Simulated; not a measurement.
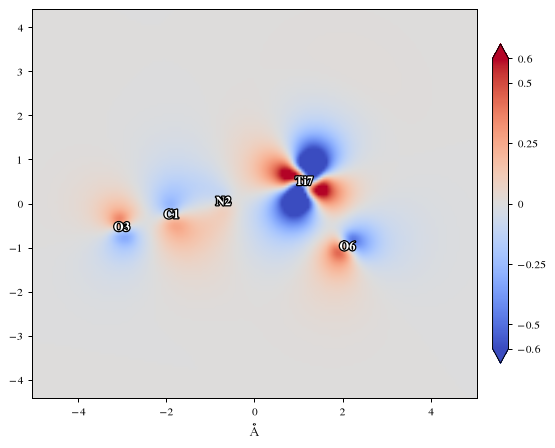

*CH3NO4Ti. The LUMO on the plane of atoms N2, Ti7 and O6 (values in Å⁻³ᐟ²; the overall sign is arbitrary).*

Geometry: PBE0-D4/def2-SVP.

Level of theory: isolated molecule in a Gaussian basis; Kohn-Sham density functional theory, functional PBE0.

The calculation's input:

```
crystal:
  periodic: [false, false, false]
  atoms:
    - {symbol: C, position_ang: [1.147154, -2.252531, 1.007554]}
    - {symbol: N, position_ang: [0.651976, -1.260875, 0.536855]}
    - {symbol: O, position_ang: [1.628335, -3.216747, 1.465095]}
    - {symbol: O, position_ang: [-1.178306, -0.132102, -1.554448]}
    - {symbol: O, position_ang: [-1.070213, 1.143483, 1.036669]}
    - {symbol: O, position_ang: [1.160025, 1.382510, -0.785569]}
    - {symbol: Ti, position_ang: [-0.123384, 0.311864, -0.205196]}
    - {symbol: H, position_ang: [-2.134014, -0.144677, -1.662296]}
    - {symbol: H, position_ang: [-0.929935, 1.954776, 1.533944]}
    - {symbol: H, position_ang: [1.463911, 1.624538, -1.665473]}
basis:
  gaussian:
    orbitals: def2-SVPD
hamiltonian:
  xc: {name: PBE0}
output:
  forces: true
  orbitals: {seedname: orbitals}
```

Launched as:

```sh
dft run input.yaml --threads 2 --pin off --max-ram 6090MiB --events-out events.jsonl --progress --plain --runs-dir runs
```

**Where does this orbital lie, and at what energy?**

Its weight (Hirshfeld) is mainly on Ti7 (about 70 %). It is one of a degenerate set, so its orientation is arbitrary. Its energy is −1.90 eV.

Timing: the run behind this (10 atoms in its input) took 8.1 s (wall time) on 2 threads of Intel Xeon Platinum 8488C (Sapphire Rapids). The host was shared with other jobs. The program was a development build.
